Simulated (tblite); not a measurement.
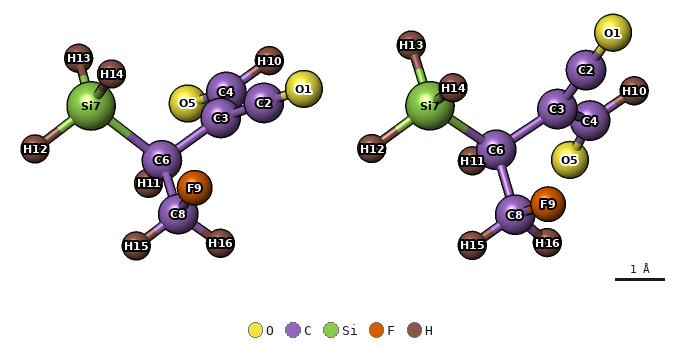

Two geometries of C5H7FO2Si, drawn at one scale. One is the start of a relaxation, the other its converged end. Style: ball-and-stick. Shown at a tilt.

These are results of tblite, GFN2-xTB geometry optimisation, gas phase, not measurements. 

**Which of the two is the end point?**

The left one is the relaxed one. The atom that moves furthest after the best rigid fit is O5 (1.45 Å). Largest moves by element: O 1.45 Å, H 0.80 Å, C 0.77 Å, F 0.60 Å, Si 0.37 Å. Some distances before and after: O1–C2 1.191 → 1.156 Å, C6–Si7 1.892 → 1.924 Å, C3–C4 1.487 → 1.456 Å, C2–C3 1.281 → 1.309 Å. Among the angles between lasting bonds that change: Si7–C6–H11 102.9° → 109.3°, C3–C6–Si7 114.9° → 109.1°, C2–C3–C6 126.5° → 122.5°. Groups turn about C3–C6 by about 55°. Over 123 geometry steps the energy falls by 5.56 kcal/mol.

Time and hardware: the GFN2-xTB geometry optimisation behind this (16 atoms in its input) took 0.75 s of wall time on one thread of Arm Neoverse V2, with a peak memory of 0.18 GiB. The host was shared, so the time is rough.
